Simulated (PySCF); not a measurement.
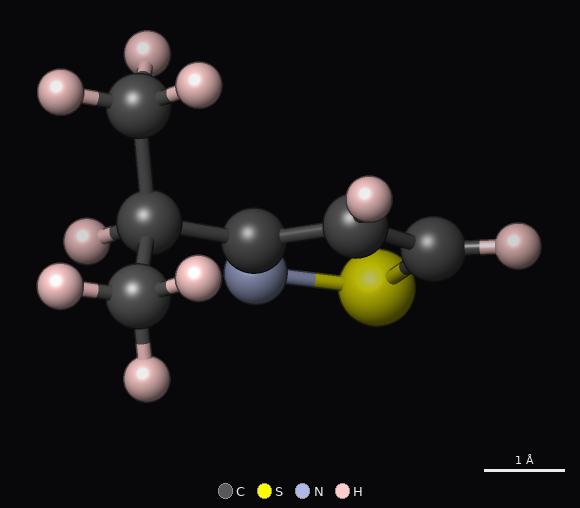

Starting structure of C$_{6}$H$_{9}$NS. Style: ball-and-stick. Shown at a tilt.

The start comes from GFN2-xTB.

Theory: PBE0-D3(BJ)/def2-SVP geometry optimisation, gas phase (PySCF 2.14.0, density-fitted response routines).

```xyz
17

C    -1.5534   -0.9005    0.7342
C    -0.7819   -0.2179   -0.3970
C    -1.2032    1.2462   -0.5376
C     0.6934   -0.3137   -0.1524
C     1.3823    0.2318    0.9605
C     2.7134   -0.0384    0.8688
S     3.0183   -0.9328   -0.5622
N     1.4511   -0.9448   -1.0130
H    -2.6200   -0.8806    0.5223
H    -1.3805   -0.3899    1.6792
H    -1.2400   -1.9368    0.8376
H    -0.9866   -0.7410   -1.3364
H    -0.6428    1.7288   -1.3351
H    -1.0233    1.7873    0.3889
H    -2.2634    1.3081   -0.7724
H     0.9221    0.7792    1.7617
H     3.5075    0.2271    1.5364
```

Question: Predict the outcome.

Answer: After 5 geometry steps the energy has fallen by 6.51 kJ/mol. The largest force component goes from 0.85 to 0.0048 eV/Å. The atom that moves furthest after the best rigid fit is H17 (0.040 Å). Largest moves by element: H 0.040 Å, C 0.030 Å, N 0.028 Å, S 0.016 Å. Near-neighbour distances that change, for instance: S7–N8 1.631 → 1.658 Å, C5–H16 1.074 → 1.090 Å, C1–H10 1.088 → 1.102 Å, C4–C5 1.418 → 1.432 Å. The run took about 70 core-seconds on a shared host.

Step by step:

```
step  E − E(0), kJ/mol  largest force component, eV/Å
   0              0.00                         0.8484
   1             -6.42                         0.1193
   2             -6.42                         0.1014
   3             -6.49                         0.0331
   4             -6.49                         0.0420
   5             -6.51                         0.0048
```

The structure at the end:

```xyz
17

C    -1.5630   -0.9066    0.7302
C    -0.7834   -0.2093   -0.3834
C    -1.2121    1.2481   -0.5450
C     0.7020   -0.3190   -0.1599
C     1.4047    0.2299    0.9603
C     2.7434   -0.0431    0.8690
S     3.0338   -0.9366   -0.5587
N     1.4465   -0.9593   -1.0360
H    -2.6438   -0.8803    0.5214
H    -1.4011   -0.4129    1.7023
H    -1.2601   -1.9592    0.8317
H    -0.9748   -0.7386   -1.3301
H    -0.6574    1.7403   -1.3575
H    -1.0368    1.8218    0.3797
H    -2.2867    1.3127   -0.7765
H     0.9434    0.7881    1.7753
H     3.5387    0.2360    1.5606
```
